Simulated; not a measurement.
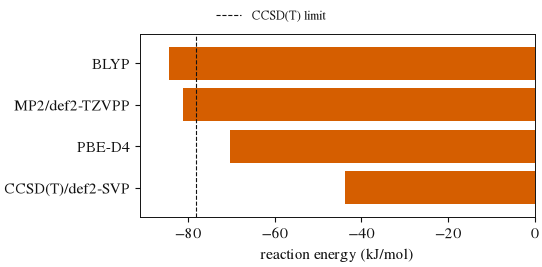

Electronic reaction energy of C₂H₇NZn (NC[CH2][ZnH]) → C₂H₇NZn (C[CH2][Zn][NH2]) (SMILES in brackets) at several levels (functionals in def2-TZVPP unless a basis is named), isolated molecules at PBE0-D4 triple-zeta geometries, minima by their frequencies, no zero-point or thermal terms. The line is frozen-core CCSD(T) at the basis limit (MP2 extrapolated from triple and quadruple zeta, plus CCSD(T) less MP2 in a smaller set). Choice of cores on heavy atoms: Zn/Cu 3s3p. No dispersion term is added to BLYP. The distance of MP2/def2-TZVPP and CCSD(T)/def2-SVP to the limit includes basis error. The limit lies 7.0 kJ/mol from CCSD(T)/def2-TZVPP, so the line itself is uncertain by a part of that.

> What range do the values span, the line included?

From −84.4 kJ/mol (BLYP) to −43.6 kJ/mol (CCSD(T)/def2-SVP).

> What do zero-point energy and temperature add?

Zero-point change 0.7 kJ/mol; at 298.15 K and 1 bar the CCSD(T) limit plus thermal terms gives an enthalpy of reaction of −74.1 and a free energy of −82.2 kJ/mol (harmonic PBE0-D4 modes, ideal gas).

Known limits of this run: no scalar relativity up to krypton; one conformer of each flexible molecule.
